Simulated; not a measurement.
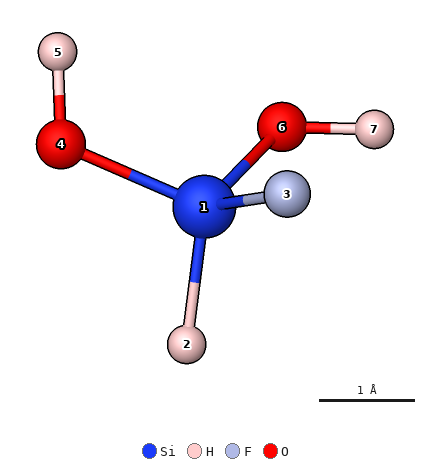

Fig. 1: The input geometry (ball-and-stick view, seen at a tilt; atoms are numbered from 1 in the order of the input). Bond lengths as drawn: F–Si 1.64 Å, H–O 0.97 Å, H–Si 1.49 Å and O–Si 1.65 to 1.66 Å.

## Molecular dynamics of SiH₃O₂F (part 1 of 3)

SiH₃O₂F, computed with RKS PBE-D4/def2-SVP.

It belongs to a series of runs on one base structure; here: dynamics from the start. Figures and captions count atoms from 1; the log counts them from 0 in places.

Input file
```yaml
crystal:
  periodic: [false, false, false]
  atoms:
    - { symbol: Si, position_ang: [-0.184965, 0.020605, 0.17388] }
    - { symbol: H, position_ang: [0.154786, 0.225605, 1.605885] }
    - { symbol: F, position_ang: [1.220375, -0.236797, -0.626273] }
    - { symbol: O, position_ang: [-0.947063, 1.395079, -0.340395] }
    - { symbol: H, position_ang: [-1.413392, 1.318194, -1.19164] }
    - { symbol: O, position_ang: [-1.175662, -1.279135, -0.143476] }
    - { symbol: H, position_ang: [-0.732279, -2.139952, -0.23518] }
basis:
  gaussian: { orbitals: def2-SVP }
hamiltonian:
  xc: pbe
  dispersion: d4
md:
  timestep: 1.0
  n_steps: 150
  ensemble: nvt_langevin
  temperature: 1000.0
  initial_velocities: maxwell_boltzmann
  seed: 465645
  friction: 0.05
```

Launched with:
```bash
dft run input.yaml --threads 1 --pin off --max-ram 2048MiB --backend cpu --events-out ev --progress --plain --runs-dir out
```

Output
```
Engine: dft, aarch64-unknown-linux-gnu
Functional definition: PBE
  parameter kappa = 0.804
  parameter beta = 0.06672455060314922
  exchange = pbe_x(kappa = kappa, mu = beta*pi^2/3)
  correlation = pbe_c(beta = beta)
804 factors; their error is unknown
mean field evaluation 1: about -14712.7367 eV, gradient 7.7e1 eV
mean field evaluation 2: about -14681.0792 eV, gradient 1.5e2 eV
mean field evaluation 4: about -14722.4131 eV, gradient 1.0e1 eV
mean field evaluation 8: about -14722.5726 eV, gradient 2.6e-1 eV
mean field evaluation 16: about -14722.5240 eV, gradient 5.5e-5 eV
mean field -14722.52402315 eV, -541.0427785656 hartree, gradient 5.5e-5 eV, S^2 0.000000; 0 other end points of the search recorded, 0 dependent functions left out
the calculation of the forces begins
reference -14722.52405085 eV, -541.0427795834 hartree; 21, 21 occupied and 54, 54 virtual orbitals, 804 factors
md step     0: t =     0.00 fs  T =   857.1 K  F+E_penalty+E_count = -14722.63379606 eV  E_kin = 0.775560 eV  (25 SCF iters)
these checks for a lower state are left out or cut short: starts, cluster_reference, orbital_swaps, neighbouring_geometries, increment
804 factors; their error is unknown
mean field -14722.48619833 eV, -541.0413885292 hartree, gradient 1.1e-5 eV, S^2 0.000000; 0 other end points of the search recorded, 0 dependent functions left out
the calculation of the forces begins
reference -14722.48622625 eV, -541.0413895550 hartree; 21, 21 occupied and 54, 54 virtual orbitals, 804 factors
md step     1: t =     1.00 fs  T =   772.1 K  F+E_penalty+E_count = -14722.59619135 eV  E_kin = 0.698601 eV  (27 SCF iters, 3 dispersion substeps)
[... from here on the SCF iterations and repeated set-up lines of each step are left out, up to the last step ...]
md step     2: t =     2.00 fs  T =   779.8 K  F+E_penalty+E_count = -14722.52493209 eV  E_kin = 0.705558 eV  (26 SCF iters, 3 dispersion substeps)
md step     3: t =     3.00 fs  T =   733.5 K  F+E_penalty+E_count = -14722.47319179 eV  E_kin = 0.663696 eV  (27 SCF iters, 3 dispersion substeps)
md step     4: t =     4.00 fs  T =   761.8 K  F+E_penalty+E_count = -14722.46109248 eV  E_kin = 0.689303 eV  (27 SCF iters, 3 dispersion substeps)
md step     5: t =     5.00 fs  T =   897.0 K  F+E_penalty+E_count = -14722.42162948 eV  E_kin = 0.811648 eV  (27 SCF iters, 3 dispersion substeps)
md step     6: t =     6.00 fs  T =   686.8 K  F+E_penalty+E_count = -14722.32599791 eV  E_kin = 0.621472 eV  (27 SCF iters, 3 dispersion substeps)
md step     7: t =     7.00 fs  T =   590.5 K  F+E_penalty+E_count = -14722.31187865 eV  E_kin = 0.534281 eV  (27 SCF iters, 3 dispersion substeps)
md step     8: t =     8.00 fs  T =   864.1 K  F+E_penalty+E_count = -14722.38932319 eV  E_kin = 0.781880 eV  (28 SCF iters, 3 dispersion substeps)
md step     9: t =     9.00 fs  T =   949.6 K  F+E_penalty+E_count = -14722.36899589 eV  E_kin = 0.859194 eV  (28 SCF iters, 3 dispersion substeps)
md step    10: t =    10.00 fs  T =   819.7 K  F+E_penalty+E_count = -14722.18287554 eV  E_kin = 0.741656 eV  (28 SCF iters, 3 dispersion substeps)
md step    11: t =    11.00 fs  T =   805.8 K  F+E_penalty+E_count = -14722.11238156 eV  E_kin = 0.729086 eV  (27 SCF iters, 3 dispersion substeps)
md step    12: t =    12.00 fs  T =   821.6 K  F+E_penalty+E_count = -14722.13489623 eV  E_kin = 0.743387 eV  (28 SCF iters, 3 dispersion substeps)
md step    13: t =    13.00 fs  T =   826.8 K  F+E_penalty+E_count = -14722.06670396 eV  E_kin = 0.748118 eV  (28 SCF iters, 3 dispersion substeps)
md step    14: t =    14.00 fs  T =   893.3 K  F+E_penalty+E_count = -14721.93973027 eV  E_kin = 0.808246 eV  (28 SCF iters, 3 dispersion substeps)
md step    15: t =    15.00 fs  T =   832.5 K  F+E_penalty+E_count = -14721.81430844 eV  E_kin = 0.753291 eV  (28 SCF iters, 3 dispersion substeps)
md step    16: t =    16.00 fs  T =   577.8 K  F+E_penalty+E_count = -14721.68752535 eV  E_kin = 0.522781 eV  (28 SCF iters, 3 dispersion substeps)
md step    17: t =    17.00 fs  T =   665.0 K  F+E_penalty+E_count = -14721.75313341 eV  E_kin = 0.601682 eV  (28 SCF iters, 3 dispersion substeps)
md step    18: t =    18.00 fs  T =   879.3 K  F+E_penalty+E_count = -14721.90261868 eV  E_kin = 0.795613 eV  (26 SCF iters, 3 dispersion substeps)
md step    19: t =    19.00 fs  T =   854.7 K  F+E_penalty+E_count = -14721.91736244 eV  E_kin = 0.773327 eV  (28 SCF iters, 3 dispersion substeps)
md step    20: t =    20.00 fs  T =   995.6 K  F+E_penalty+E_count = -14721.94056236 eV  E_kin = 0.900852 eV  (27 SCF iters, 3 dispersion substeps)
md step    21: t =    21.00 fs  T =  1288.8 K  F+E_penalty+E_count = -14722.03538838 eV  E_kin = 1.166119 eV  (27 SCF iters, 3 dispersion substeps)
md step    22: t =    22.00 fs  T =  1425.9 K  F+E_penalty+E_count = -14722.16579341 eV  E_kin = 1.290222 eV  (27 SCF iters, 5 dispersion substeps)
md step    23: t =    23.00 fs  T =  1366.0 K  F+E_penalty+E_count = -14722.24499675 eV  E_kin = 1.235973 eV  (27 SCF iters, 5 dispersion substeps)
md step    24: t =    24.00 fs  T =  1362.2 K  F+E_penalty+E_count = -14722.16981371 eV  E_kin = 1.232572 eV  (26 SCF iters, 5 dispersion substeps)
md step    25: t =    25.00 fs  T =  1567.8 K  F+E_penalty+E_count = -14722.12055369 eV  E_kin = 1.418563 eV  (26 SCF iters, 5 dispersion substeps)
md step    26: t =    26.00 fs  T =  1592.2 K  F+E_penalty+E_count = -14722.17463104 eV  E_kin = 1.440657 eV  (27 SCF iters, 5 dispersion substeps)
md step    27: t =    27.00 fs  T =  1408.1 K  F+E_penalty+E_count = -14722.13107278 eV  E_kin = 1.274114 eV  (27 SCF iters, 5 dispersion substeps)
md step    28: t =    28.00 fs  T =  1293.1 K  F+E_penalty+E_count = -14722.01729055 eV  E_kin = 1.169984 eV  (28 SCF iters, 5 dispersion substeps)
md step    29: t =    29.00 fs  T =  1088.4 K  F+E_penalty+E_count = -14721.91884257 eV  E_kin = 0.984799 eV  (27 SCF iters, 5 dispersion substeps)
md step    30: t =    30.00 fs  T =   676.6 K  F+E_penalty+E_count = -14721.90786337 eV  E_kin = 0.612196 eV  (28 SCF iters, 5 dispersion substeps)
md step    31: t =    31.00 fs  T =   902.0 K  F+E_penalty+E_count = -14721.98060028 eV  E_kin = 0.816159 eV  (28 SCF iters, 5 dispersion substeps)
md step    32: t =    32.00 fs  T =   894.7 K  F+E_penalty+E_count = -14721.96842529 eV  E_kin = 0.809537 eV  (28 SCF iters, 5 dispersion substeps)
md step    33: t =    33.00 fs  T =   707.8 K  F+E_penalty+E_count = -14721.91704773 eV  E_kin = 0.640390 eV  (27 SCF iters, 5 dispersion substeps)
md step    34: t =    34.00 fs  T =   714.4 K  F+E_penalty+E_count = -14722.00557086 eV  E_kin = 0.646421 eV  (27 SCF iters, 5 dispersion substeps)
md step    35: t =    35.00 fs  T =   775.6 K  F+E_penalty+E_count = -14722.05954326 eV  E_kin = 0.701799 eV  (27 SCF iters, 5 dispersion substeps)
md step    36: t =    36.00 fs  T =   613.2 K  F+E_penalty+E_count = -14722.05322654 eV  E_kin = 0.554862 eV  (27 SCF iters, 5 dispersion substeps)
md step    37: t =    37.00 fs  T =   524.0 K  F+E_penalty+E_count = -14722.06400339 eV  E_kin = 0.474109 eV  (27 SCF iters, 5 dispersion substeps)
md step    38: t =    38.00 fs  T =   688.6 K  F+E_penalty+E_count = -14722.13669171 eV  E_kin = 0.623094 eV  (26 SCF iters, 5 dispersion substeps)
md step    39: t =    39.00 fs  T =   743.2 K  F+E_penalty+E_count = -14722.19800629 eV  E_kin = 0.672426 eV  (27 SCF iters, 5 dispersion substeps)
md step    40: t =    40.00 fs  T =   742.2 K  F+E_penalty+E_count = -14722.15153049 eV  E_kin = 0.671595 eV  (27 SCF iters, 5 dispersion substeps)
md step    41: t =    41.00 fs  T =   617.0 K  F+E_penalty+E_count = -14722.11168122 eV  E_kin = 0.558285 eV  (27 SCF iters, 5 dispersion substeps)
md step    42: t =    42.00 fs  T =   651.0 K  F+E_penalty+E_count = -14722.16350750 eV  E_kin = 0.589036 eV  (27 SCF iters, 5 dispersion substeps)
md step    43: t =    43.00 fs  T =   719.6 K  F+E_penalty+E_count = -14722.21571816 eV  E_kin = 0.651120 eV  (27 SCF iters, 5 dispersion substeps)
md step    44: t =    44.00 fs  T =   888.2 K  F+E_penalty+E_count = -14722.22772641 eV  E_kin = 0.803687 eV  (27 SCF iters, 5 dispersion substeps)
md step    45: t =    45.00 fs  T =   742.8 K  F+E_penalty+E_count = -14722.19512760 eV  E_kin = 0.672057 eV  (26 SCF iters, 5 dispersion substeps)
md step    46: t =    46.00 fs  T =   667.5 K  F+E_penalty+E_count = -14722.17438395 eV  E_kin = 0.603967 eV  (27 SCF iters, 5 dispersion substeps)
md step    47: t =    47.00 fs  T =   649.1 K  F+E_penalty+E_count = -14722.15885334 eV  E_kin = 0.587339 eV  (28 SCF iters, 5 dispersion substeps)
md step    48: t =    48.00 fs  T =   749.2 K  F+E_penalty+E_count = -14722.16968271 eV  E_kin = 0.677885 eV  (28 SCF iters, 5 dispersion substeps)
md step    49: t =    49.00 fs  T =   827.4 K  F+E_penalty+E_count = -14722.17768415 eV  E_kin = 0.748623 eV  (28 SCF iters, 5 dispersion substeps)
md step    50: t =    50.00 fs  T =   899.1 K  F+E_penalty+E_count = -14722.16421889 eV  E_kin = 0.813555 eV  (28 SCF iters, 5 dispersion substeps)
md step    51: t =    51.00 fs  T =   643.1 K  F+E_penalty+E_count = -14722.12976314 eV  E_kin = 0.581855 eV  (28 SCF iters, 5 dispersion substeps)
md step    52: t =    52.00 fs  T =   658.0 K  F+E_penalty+E_count = -14722.10828776 eV  E_kin = 0.595367 eV  (28 SCF iters, 5 dispersion substeps)
md step    53: t =    53.00 fs  T =   783.1 K  F+E_penalty+E_count = -14722.09087433 eV  E_kin = 0.708565 eV  (26 SCF iters, 5 dispersion substeps)
md step    54: t =    54.00 fs  T =   903.3 K  F+E_penalty+E_count = -14722.09901100 eV  E_kin = 0.817302 eV  (28 SCF iters, 5 dispersion substeps)
md step    55: t =    55.00 fs  T =  1051.2 K  F+E_penalty+E_count = -14722.05967978 eV  E_kin = 0.951126 eV  (27 SCF iters, 5 dispersion substeps)
md step    56: t =    56.00 fs  T =  1084.1 K  F+E_penalty+E_count = -14721.97515676 eV  E_kin = 0.980886 eV  (28 SCF iters, 5 dispersion substeps)
md step    57: t =    57.00 fs  T =   968.6 K  F+E_penalty+E_count = -14721.96712134 eV  E_kin = 0.876429 eV  (26 SCF iters, 5 dispersion substeps)
md step    58: t =    58.00 fs  T =   998.8 K  F+E_penalty+E_count = -14722.04636418 eV  E_kin = 0.903772 eV  (28 SCF iters, 5 dispersion substeps)
md step    59: t =    59.00 fs  T =  1053.8 K  F+E_penalty+E_count = -14722.13387055 eV  E_kin = 0.953478 eV  (28 SCF iters, 5 dispersion substeps)
md step    60: t =    60.00 fs  T =  1131.6 K  F+E_penalty+E_count = -14722.18826758 eV  E_kin = 1.023879 eV  (28 SCF iters, 5 dispersion substeps)
md step    61: t =    61.00 fs  T =  1189.4 K  F+E_penalty+E_count = -14722.17494557 eV  E_kin = 1.076228 eV  (28 SCF iters, 5 dispersion substeps)
md step    62: t =    62.00 fs  T =  1181.2 K  F+E_penalty+E_count = -14722.15760340 eV  E_kin = 1.068731 eV  (27 SCF iters, 5 dispersion substeps)
md step    63: t =    63.00 fs  T =  1234.0 K  F+E_penalty+E_count = -14722.20165697 eV  E_kin = 1.116529 eV  (27 SCF iters, 5 dispersion substeps)
md step    64: t =    64.00 fs  T =  1099.0 K  F+E_penalty+E_count = -14722.10229370 eV  E_kin = 0.994432 eV  (28 SCF iters, 5 dispersion substeps)
md step    65: t =    65.00 fs  T =   984.3 K  F+E_penalty+E_count = -14721.96424286 eV  E_kin = 0.890599 eV  (28 SCF iters, 3 dispersion substeps)
md step    66: t =    66.00 fs  T =   985.2 K  F+E_penalty+E_count = -14721.94907986 eV  E_kin = 0.891446 eV  (28 SCF iters, 3 dispersion substeps)
md step    67: t =    67.00 fs  T =  1085.9 K  F+E_penalty+E_count = -14721.96439672 eV  E_kin = 0.982587 eV  (28 SCF iters, 3 dispersion substeps)
md step    68: t =    68.00 fs  T =   876.1 K  F+E_penalty+E_count = -14721.88980884 eV  E_kin = 0.792747 eV  (28 SCF iters, 3 dispersion substeps)
md step    69: t =    69.00 fs  T =   981.7 K  F+E_penalty+E_count = -14721.85568132 eV  E_kin = 0.888267 eV  (28 SCF iters, 3 dispersion substeps)
md step    70: t =    70.00 fs  T =   981.9 K  F+E_penalty+E_count = -14721.87789127 eV  E_kin = 0.888452 eV  (28 SCF iters, 3 dispersion substeps)
md step    71: t =    71.00 fs  T =   849.1 K  F+E_penalty+E_count = -14721.89289616 eV  E_kin = 0.768242 eV  (28 SCF iters, 3 dispersion substeps)
md step    72: t =    72.00 fs  T =   906.9 K  F+E_penalty+E_count = -14721.86050717 eV  E_kin = 0.820615 eV  (28 SCF iters, 3 dispersion substeps)
md step    73: t =    73.00 fs  T =   988.1 K  F+E_penalty+E_count = -14721.82050915 eV  E_kin = 0.894065 eV  (28 SCF iters, 3 dispersion substeps)
md step    74: t =    74.00 fs  T =  1180.4 K  F+E_penalty+E_count = -14721.92247774 eV  E_kin = 1.068090 eV  (28 SCF iters, 3 dispersion substeps)
md step    75: t =    75.00 fs  T =  1416.4 K  F+E_penalty+E_count = -14722.10855879 eV  E_kin = 1.281598 eV  (28 SCF iters, 3 dispersion substeps)
md step    76: t =    76.00 fs  T =  1660.6 K  F+E_penalty+E_count = -14722.17343635 eV  E_kin = 1.502543 eV  (25 SCF iters, 3 dispersion substeps)
md step    77: t =    77.00 fs  T =  1236.4 K  F+E_penalty+E_count = -14722.12535617 eV  E_kin = 1.118725 eV  (28 SCF iters, 3 dispersion substeps)
md step    78: t =    78.00 fs  T =  1177.9 K  F+E_penalty+E_count = -14722.09916680 eV  E_kin = 1.065748 eV  (28 SCF iters, 3 dispersion substeps)
md step    79: t =    79.00 fs  T =  1008.2 K  F+E_penalty+E_count = -14722.10493273 eV  E_kin = 0.912245 eV  (28 SCF iters, 3 dispersion substeps)
md step    80: t =    80.00 fs  T =   902.4 K  F+E_penalty+E_count = -14722.10477486 eV  E_kin = 0.816478 eV  (28 SCF iters, 3 dispersion substeps)
md step    81: t =    81.00 fs  T =  1046.2 K  F+E_penalty+E_count = -14722.09599063 eV  E_kin = 0.946626 eV  (28 SCF iters, 3 dispersion substeps)
md step    82: t =    82.00 fs  T =   857.7 K  F+E_penalty+E_count = -14722.09261294 eV  E_kin = 0.776103 eV  (27 SCF iters, 3 dispersion substeps)
md step    83: t =    83.00 fs  T =   826.3 K  F+E_penalty+E_count = -14722.12620485 eV  E_kin = 0.747623 eV  (28 SCF iters, 3 dispersion substeps)
md step    84: t =    84.00 fs  T =   902.6 K  F+E_penalty+E_count = -14722.16728241 eV  E_kin = 0.816699 eV  (28 SCF iters, 3 dispersion substeps)
md step    85: t =    85.00 fs  T =   743.7 K  F+E_penalty+E_count = -14722.18694042 eV  E_kin = 0.672907 eV  (28 SCF iters, 3 dispersion substeps)
md step    86: t =    86.00 fs  T =   696.6 K  F+E_penalty+E_count = -14722.19966316 eV  E_kin = 0.630287 eV  (28 SCF iters, 3 dispersion substeps)
md step    87: t =    87.00 fs  T =   864.3 K  F+E_penalty+E_count = -14722.20194578 eV  E_kin = 0.782063 eV  (28 SCF iters, 3 dispersion substeps)
md step    88: t =    88.00 fs  T =   985.9 K  F+E_penalty+E_count = -14722.27554931 eV  E_kin = 0.892059 eV  (27 SCF iters, 3 dispersion substeps)
md step    89: t =    89.00 fs  T =  1068.0 K  F+E_penalty+E_count = -14722.33151473 eV  E_kin = 0.966315 eV  (27 SCF iters, 3 dispersion substeps)
md step    90: t =    90.00 fs  T =  1034.0 K  F+E_penalty+E_count = -14722.29124835 eV  E_kin = 0.935590 eV  (28 SCF iters, 3 dispersion substeps)
md step    91: t =    91.00 fs  T =   889.1 K  F+E_penalty+E_count = -14722.22241962 eV  E_kin = 0.804443 eV  (27 SCF iters, 3 dispersion substeps)
md step    92: t =    92.00 fs  T =   660.3 K  F+E_penalty+E_count = -14722.20919914 eV  E_kin = 0.597496 eV  (27 SCF iters, 3 dispersion substeps)
```

Timing: the PBE-D4/def2-SVP dynamics run behind this (7 atoms in its input) took 4.3 min of wall time on one thread of Arm Neoverse V1, with a peak memory of 0.13 GiB. The host was shared, and the program was a development build.
